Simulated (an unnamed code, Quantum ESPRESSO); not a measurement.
# Quantum ESPRESSO and the unnamed code on the carriers of NaMgI3 (invented, perovskite type), part 4 of 6

Wanted: the same band-edge quantities of NaMgI3 (invented, perovskite type) from two programs at one cell.

Quantum ESPRESSO 7.5 and the unnamed code; DFT PBE, scalar-relativistic, plane waves, GBRV ultrasoft pseudopotentials (the session's first sound run).

So far. Step 4 (Effective masses, Quantum ESPRESSO): The refined gap is 1.179 eV, within a few meV of the value on the ground-state mesh. The valence top is threefold here, which spin–orbit coupling would split. Step 6 (Deformation potentials, Quantum ESPRESSO): One per cent more volume, by uniform scaling, moves the gap of 1.18 eV by -12 meV.

### Step 7. Zone-centre phonons and dielectric response, Quantum ESPRESSO

Polar scattering is set by the two dielectric constants and the longitudinal optical modes, which linear response at the zone centre gives.

This step: DFT PBE, scalar-relativistic, plane waves, GBRV ultrasoft pseudopotentials (Quantum ESPRESSO 7.5).

The input, ph.in:

```
phonons
&inputph
   prefix = 'x'
   outdir = './tmp'
   fildyn = 'g.dyn'
   tr2_ph = 1.0d-16
   epsil = .true.
/
0.000000000 0.000000000 0.000000000
```

The input, scf.in:

```
&control
   calculation = 'scf'
   prefix = 'x'
   outdir = './tmp'
   pseudo_dir = './pseudo'
   tprnfor = .true.
   tstress = .true.
/
&system
   ibrav = 0
   nat = 5
   ntyp = 3
   ecutwfc = 45.0
   ecutrho = 270.0
   occupations = 'fixed'
   nbnd = 22
/
&electrons
   conv_thr = 1.0d-12
   mixing_beta = 0.7
   electron_maxstep = 100
/
ATOMIC_SPECIES
 Na     22.9898  Na.upf
 Mg     24.3050  Mg.upf
 I     126.9045  I.upf
CELL_PARAMETERS angstrom
     5.815176115    0.000000000    0.000000000
     0.000000000    5.815176115    0.000000000
     0.000000000    0.000000000    5.815176115
ATOMIC_POSITIONS crystal
 Na     0.000000000   0.000000000   0.000000000
 Mg     0.500000000   0.500000000   0.500000000
 I      0.500000000   0.500000000   0.000000000
 I      0.500000000   0.000000000   0.500000000
 I      0.000000000   0.500000000   0.500000000
K_POINTS automatic
 4 4 4 0 0 0
```

Launch:

```bash
> OMP_NUM_THREADS=1 mpirun -n 4 ph.x -nk 4 -in ph.in > ph.out
```

The log of the run:

```text
[banner, memory and clock lines left out]
Program PHONON v.7.5

     ./tmp/x.save/

     IMPORTANT: XC functional enforced from input :
     Exchange-correlation= PBE
                           (   1   4   3   4   0   0   0)
     Any further DFT definition will be discarded
     Please, verify this is what you really want

     G-vector sticks info

     Check: negative core charge=   -0.000002
     Reading collected, re-writing distributed wavefunctions in ./tmp/

     Number and degeneracy of irreps per q-point
       N         xq(1)         xq(2)         xq(3)   N irreps
       1   0.000000000   0.000000000   0.000000000       5
        3   3   3   3   3

     Calculation of q =    0.0000000   0.0000000   0.0000000

     phonons

     bravais-lattice index     =            0
     lattice parameter (alat)  =      10.9891  a.u.
     unit-cell volume          =    1327.0437 (a.u.)^3
     number of atoms/cell      =            5
     number of atomic types    =            3
     kinetic-energy cut-off    =      45.0000  Ry
     charge density cut-off    =     270.0000  Ry
     convergence threshold     =      1.0E-16
     beta                      =       0.7000
     number of iterations used =            4
     Exchange-correlation= PBE
                           (   1   4   3   4   0   0   0)

     celldm(1)=   10.98909  celldm(2)=    0.00000  celldm(3)=    0.00000
     celldm(4)=    0.00000  celldm(5)=    0.00000  celldm(6)=    0.00000

     crystal axes: (cart. coord. in units of alat)
               a(1) = (  1.0000  0.0000  0.0000 )
               a(2) = (  0.0000  1.0000  0.0000 )
               a(3) = (  0.0000  0.0000  1.0000 )

     reciprocal axes: (cart. coord. in units 2 pi/alat)
               b(1) = (  1.0000  0.0000  0.0000 )
               b(2) = (  0.0000  1.0000  0.0000 )
               b(3) = (  0.0000  0.0000  1.0000 )

     Atoms inside the unit cell:

     Cartesian axes

     site n.  atom      mass           positions (alat units)
        1  Na     22.9898   tau(    1) = (    0.00000    0.00000    0.00000  )
        2  Mg     24.3050   tau(    2) = (    0.50000    0.50000    0.50000  )
        3  I     126.9045   tau(    3) = (    0.50000    0.50000    0.00000  )
        4  I     126.9045   tau(    4) = (    0.50000    0.00000    0.50000  )
        5  I     126.9045   tau(    5) = (    0.00000    0.50000    0.50000  )

     Computing dynamical matrix for
                    q = (   0.0000000   0.0000000   0.0000000 )

     49 Sym.Ops. (with q -> -q+G )

     G cutoff =  825.9001  (  99561 G-vectors)     FFT grid: ( 60, 60, 60)
     G cutoff =  550.6001  (  54339 G-vectors)  smooth grid: ( 48, 48, 48)
     number of k points=    10
                       cart. coord. in units 2pi/alat
        k(    1) = (   0.0000000   0.0000000   0.0000000), wk =   0.0312500
        k(    2) = (   0.0000000   0.0000000   0.2500000), wk =   0.1875000
        k(    3) = (   0.0000000   0.0000000  -0.5000000), wk =   0.0937500
        k(    4) = (   0.0000000   0.2500000   0.2500000), wk =   0.3750000
        k(    5) = (   0.0000000   0.2500000  -0.5000000), wk =   0.3750000
        k(    6) = (   0.0000000  -0.5000000  -0.5000000), wk =   0.0937500
        k(    7) = (   0.2500000   0.2500000   0.2500000), wk =   0.2500000
        k(    8) = (   0.2500000   0.2500000  -0.5000000), wk =   0.3750000
        k(    9) = (   0.2500000  -0.5000000  -0.5000000), wk =   0.1875000
        k(   10) = (  -0.5000000  -0.5000000  -0.5000000), wk =   0.0312500

     PseudoPot. # 1 for Na read from file:
     ./pseudo/Na.upf
     Pseudo is Ultrasoft, Zval =  9.0
     Using radial grid of  819 points,  5 beta functions with:
                l(1) =   0
                l(2) =   0
                l(3) =   1
                l(4) =   1
                l(5) =   2
     Q(r) pseudized with  8 coefficients,  rinner =    1.250   1.250   1.250
                                                       1.250   1.250

     PseudoPot. # 2 for Mg read from file:
     ./pseudo/Mg.upf
     Pseudo is Ultrasoft, Zval = 10.0
     Using radial grid of  821 points,  7 beta functions with:
                l(1) =   0
                l(2) =   0
                l(3) =   0
                l(4) =   1
                l(5) =   1
                l(6) =   2
                l(7) =   2
     Q(r) pseudized with  8 coefficients,  rinner =    1.200   1.200   1.200
                                                       1.200   1.200

     PseudoPot. # 3 for I  read from file:
     ./pseudo/I.upf
     Pseudo is Ultrasoft + core correction, Zval =  7.0
     Using radial grid of  893 points,  6 beta functions with:
                l(1) =   0
                l(2) =   0
                l(3) =   1
                l(4) =   1
                l(5) =   2
                l(6) =   2
     Q(r) pseudized with  8 coefficients,  rinner =    1.500   1.500   1.500
                                                       1.500   1.500

     Mode symmetry, O_h (m-3m)  point group:

     Electric field:
     Dielectric constant
     Born effective charges as d Force / d E

     Atomic displacements:
     There are    5 irreducible representations

     Representation     1      3 modes -  To be done

     Representation     2      3 modes -  To be done

     Representation     3      3 modes -  To be done

     Representation     4      3 modes -  To be done

     Representation     5      3 modes -  To be done

     Alpha used in Ewald sum =   2.5000

     Electric Fields Calculation

      thresh= 1.000E-02 alpha_mix =  0.700 |ddv_scf|^2 =  1.393E-07

      thresh= 3.733E-05 alpha_mix =  0.700 |ddv_scf|^2 =  1.377E-08

      thresh= 1.174E-05 alpha_mix =  0.700 |ddv_scf|^2 =  1.385E-09

      thresh= 3.721E-06 alpha_mix =  0.700 |ddv_scf|^2 =  3.933E-10

      thresh= 1.983E-06 alpha_mix =  0.700 |ddv_scf|^2 =  1.036E-12

      thresh= 1.018E-07 alpha_mix =  0.700 |ddv_scf|^2 =  9.148E-15

      thresh= 9.564E-09 alpha_mix =  0.700 |ddv_scf|^2 =  7.508E-16

      thresh= 2.740E-09 alpha_mix =  0.700 |ddv_scf|^2 =  6.561E-18

     End of electric fields calculation

          Dielectric constant in cartesian axis

          (       4.008667438       0.000000000       0.000000000 )
          (       0.000000000       4.008667438       0.000000000 )
          (       0.000000000       0.000000000       4.008667438 )

          Effective charges (d Force / dE) in cartesian axis without acoustic sum rule applied (asr)

           atom    1  Na    Mean Z*:        1.45531
      Ex  (        1.45531        0.00000        0.00000 )
      Ey  (        0.00000        1.45531        0.00000 )
      Ez  (        0.00000        0.00000        1.45531 )
           atom    2  Mg    Mean Z*:        2.71303
[...]
Ey  (        0.00000       -0.83844        0.00000 )
      Ez  (        0.00000        0.00000       -0.83844 )

          Effective charges Sum: Mean:       -0.04777
             -0.04777        0.00000        0.00000
              0.00000       -0.04777        0.00000
              0.00000        0.00000       -0.04777

          Effective charges (d Force / dE) in cartesian axis with asr applied:
           atom    1  Na    Mean Z*:        1.46487
      E*x (        1.46487        0.00000        0.00000 )
      E*y (        0.00000        1.46487        0.00000 )
      E*z (        0.00000        0.00000        1.46487 )
           atom    2  Mg    Mean Z*:        2.72259
      E*x (        2.72259        0.00000        0.00000 )
      E*y (        0.00000        2.72259        0.00000 )
      E*z (        0.00000        0.00000        2.72259 )
           atom    3  I     Mean Z*:       -1.39582
      E*x (       -0.82888        0.00000        0.00000 )
      E*y (        0.00000       -0.82888        0.00000 )
      E*z (        0.00000        0.00000       -2.52969 )
           atom    4  I     Mean Z*:       -1.39582
      E*x (       -0.82888        0.00000        0.00000 )
      E*y (        0.00000       -2.52969        0.00000 )
      E*z (        0.00000        0.00000       -0.82888 )
           atom    5  I     Mean Z*:       -1.39582
      E*x (       -2.52969        0.00000        0.00000 )
      E*y (        0.00000       -0.82888        0.00000 )
      E*z (        0.00000        0.00000       -0.82888 )

     Representation #   1 modes #   1   2   3

     Self-consistent Calculation

      thresh= 1.000E-02 alpha_mix =  0.700 |ddv_scf|^2 =  3.764E-08

      thresh= 1.940E-05 alpha_mix =  0.700 |ddv_scf|^2 =  2.229E-08

      thresh= 1.493E-05 alpha_mix =  0.700 |ddv_scf|^2 =  1.364E-10

      thresh= 1.168E-06 alpha_mix =  0.700 |ddv_scf|^2 =  5.972E-12

      thresh= 2.444E-07 alpha_mix =  0.700 |ddv_scf|^2 =  2.037E-13

      thresh= 4.513E-08 alpha_mix =  0.700 |ddv_scf|^2 =  2.130E-15

      thresh= 4.615E-09 alpha_mix =  0.700 |ddv_scf|^2 =  6.305E-17

     End of self-consistent calculation

     Convergence has been achieved

     Representation #   2 modes #   4   5   6

     Self-consistent Calculation

      thresh= 1.000E-02 alpha_mix =  0.700 |ddv_scf|^2 =  3.423E-07

[...]
End of self-consistent calculation

     Convergence has been achieved

     Representation #   3 modes #   7   8   9

     Self-consistent Calculation

[...]
End of self-consistent calculation

     Convergence has been achieved

     Representation #   4 modes #  10  11  12

     Self-consistent Calculation

[...]
thresh= 5.451E-09 alpha_mix =  0.700 |ddv_scf|^2 =  3.074E-16

      thresh= 1.753E-09 alpha_mix =  0.700 |ddv_scf|^2 =  6.480E-18

     End of self-consistent calculation

     Convergence has been achieved

     Representation #   5 modes #  13  14  15

     Self-consistent Calculation

      thresh= 1.000E-02 alpha_mix =  0.700 |ddv_scf|^2 =  1.200E-08

      thresh= 1.095E-05 alpha_mix =  0.700 |ddv_scf|^2 =  8.664E-10

      thresh= 2.943E-06 alpha_mix =  0.700 |ddv_scf|^2 =  6.811E-11

      thresh= 8.253E-07 alpha_mix =  0.700 |ddv_scf|^2 =  7.600E-13

      thresh= 8.718E-08 alpha_mix =  0.700 |ddv_scf|^2 =  1.103E-15

      thresh= 3.322E-09 alpha_mix =  0.700 |ddv_scf|^2 =  1.945E-17

     End of self-consistent calculation

     Convergence has been achieved

     Number of q in the star =    1
     List of q in the star:
          1   0.000000000   0.000000000   0.000000000

          Dielectric constant in cartesian axis

          (       4.008667438       0.000000000       0.000000000 )
          (       0.000000000       4.008667438       0.000000000 )
          (       0.000000000       0.000000000       4.008667438 )

          Effective charges (d Force / dE) in cartesian axis without acoustic sum rule applied (asr)

           atom    1  Na    Mean Z*:        1.45531
      Ex  (        1.45531        0.00000        0.00000 )
      Ey  (        0.00000        1.45531        0.00000 )
      Ez  (        0.00000        0.00000        1.45531 )
           atom    2  Mg    Mean Z*:        2.71303
      Ex  (        2.71303        0.00000        0.00000 )
      Ey  (        0.00000        2.71303        0.00000 )
      Ez  (        0.00000        0.00000        2.71303 )
           atom    3  I     Mean Z*:       -1.40537
      Ex  (       -0.83844        0.00000        0.00000 )
      Ey  (        0.00000       -0.83844        0.00000 )
      Ez  (        0.00000        0.00000       -2.53925 )
           atom    4  I     Mean Z*:       -1.40537
      Ex  (       -0.83844        0.00000        0.00000 )
      Ey  (        0.00000       -2.53925        0.00000 )
      Ez  (        0.00000        0.00000       -0.83844 )
           atom    5  I     Mean Z*:       -1.40537
      Ex  (       -2.53925        0.00000        0.00000 )
      Ey  (        0.00000       -0.83844        0.00000 )
      Ez  (        0.00000        0.00000       -0.83844 )

          Effective charges Sum: Mean:       -0.04777
             -0.04777        0.00000        0.00000
              0.00000       -0.04777        0.00000
              0.00000        0.00000       -0.04777

          Effective charges (d Force / dE) in cartesian axis with asr applied:
           atom    1  Na    Mean Z*:        1.46487
      E*x (        1.46487        0.00000        0.00000 )
      E*y (        0.00000        1.46487        0.00000 )
      E*z (        0.00000        0.00000        1.46487 )
           atom    2  Mg    Mean Z*:        2.72259
      E*x (        2.72259        0.00000        0.00000 )
      E*y (        0.00000        2.72259        0.00000 )
      E*z (        0.00000        0.00000        2.72259 )
           atom    3  I     Mean Z*:       -1.39582
      E*x (       -0.82888        0.00000        0.00000 )
      E*y (        0.00000       -0.82888        0.00000 )
      E*z (        0.00000        0.00000       -2.52969 )
           atom    4  I     Mean Z*:       -1.39582
      E*x (       -0.82888        0.00000        0.00000 )
      E*y (        0.00000       -2.52969        0.00000 )
      E*z (        0.00000        0.00000       -0.82888 )
           atom    5  I     Mean Z*:       -1.39582
      E*x (       -2.52969        0.00000        0.00000 )
      E*y (        0.00000       -0.82888        0.00000 )
      E*z (        0.00000        0.00000       -0.82888 )

     Diagonalizing the dynamical matrix

     q = (    0.000000000   0.000000000   0.000000000 )

 **************************************************************************
     freq (    1) =      -2.413591 [THz] =     -80.508742 [cm-1]
     freq (    2) =      -2.413591 [THz] =     -80.508742 [cm-1]
     freq (    3) =      -2.413591 [THz] =     -80.508742 [cm-1]
     freq (    4) =      -0.238028 [THz] =      -7.939765 [cm-1]
     freq (    5) =      -0.238028 [THz] =      -7.939765 [cm-1]
     freq (    6) =      -0.238028 [THz] =      -7.939765 [cm-1]
     freq (    7) =      -0.071852 [THz] =      -2.396724 [cm-1]
     freq (    8) =      -0.071852 [THz] =      -2.396724 [cm-1]
     freq (    9) =      -0.071852 [THz] =      -2.396724 [cm-1]
     freq (   10) =       1.574947 [THz] =      52.534562 [cm-1]
     freq (   11) =       1.574947 [THz] =      52.534562 [cm-1]
     freq (   12) =       1.574947 [THz] =      52.534562 [cm-1]
     freq (   13) =       4.648750 [THz] =     155.065599 [cm-1]
     freq (   14) =       4.648750 [THz] =     155.065599 [cm-1]
     freq (   15) =       4.648750 [THz] =     155.065599 [cm-1]
 **************************************************************************

     Mode symmetry, O_h (m-3m)  point group:

     freq (   1-   3) =        -80.5  [cm-1]   --> T_1u G_15  G_4- I
     freq (   4-   6) =         -7.9  [cm-1]   --> T_2u G_25  G_5-
     freq (   7-   9) =         -2.4  [cm-1]   --> T_1u G_15  G_4- I
     freq (  10-  12) =         52.5  [cm-1]   --> T_1u G_15  G_4- I
     freq (  13-  15) =        155.1  [cm-1]   --> T_1u G_15  G_4- I
```

ε∞:

```
4.01 0.00 0.00
0.00 4.01 0.00
0.00 0.00 4.01
```

Born charge (rows field, columns displacement), before the sum rule (e), principal values of the symmetric part by kind of site:

```
atom  atoms with these values    low  middle   high   mean
 Na1                        1   1.46    1.46   1.46   1.46
 Mg2                        1   2.71    2.71   2.71   2.71
  I3                        3  -2.54   -0.84  -0.84  -1.41
```

In full for Na1:

```
1.46 0.00 0.00
0.00 1.46 0.00
0.00 0.00 1.46
```

Normalised displacements of the dynamical-matrix file; no sum rule. Modes at Γ, with each element's share of the kinetic energy (negative means imaginary):

```
mode  frequency (cm⁻¹)          symmetry  Na %  Mg %  I %
   1             -80.5  T_1u G_15 G_4- I    93     0    7
   2             -80.5  T_1u G_15 G_4- I    93     0    7
   3             -80.5  T_1u G_15 G_4- I    93     0    7
   4              -7.9    T_2u G_25 G_5-     0     0  100
   5              -7.9    T_2u G_25 G_5-     0     0  100
   6              -7.9    T_2u G_25 G_5-     0     0  100
   7              -2.4  T_1u G_15 G_4- I     5     6   89
   8              -2.4  T_1u G_15 G_4- I     5     6   89
   9              -2.4  T_1u G_15 G_4- I     5     6   89
  10              52.5  T_1u G_15 G_4- I     3    28   69
  11              52.5  T_1u G_15 G_4- I     3    28   69
  12              52.5  T_1u G_15 G_4- I     3    28   69
  13             155.1  T_1u G_15 G_4- I     0    66   34
  14             155.1  T_1u G_15 G_4- I     0    66   34
  15             155.1  T_1u G_15 G_4- I     0    66   34
```

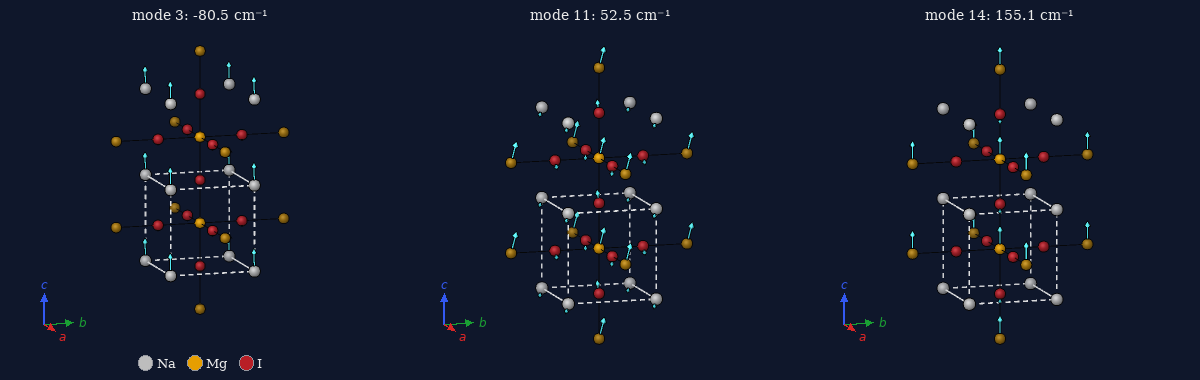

Displacement patterns of modes 3, 11 and 14 at Γ; arrows are exaggerated. 1×1×2 cells are drawn. Some periodic images of atoms are drawn too.

[end of part 4 of 6]

[Launcher and loader lines and one remark on files are left out of these logs.]

[Logs are printed without paths, hosts, clocks, repeated set-up lines and the standing remarks that a program may print on its own settings, such as how far it seeks lower states.]

[Hosts, paths, dates, database ids (printed as entryN), source tags and the programs' standing remarks are cut or masked in the printed files.]
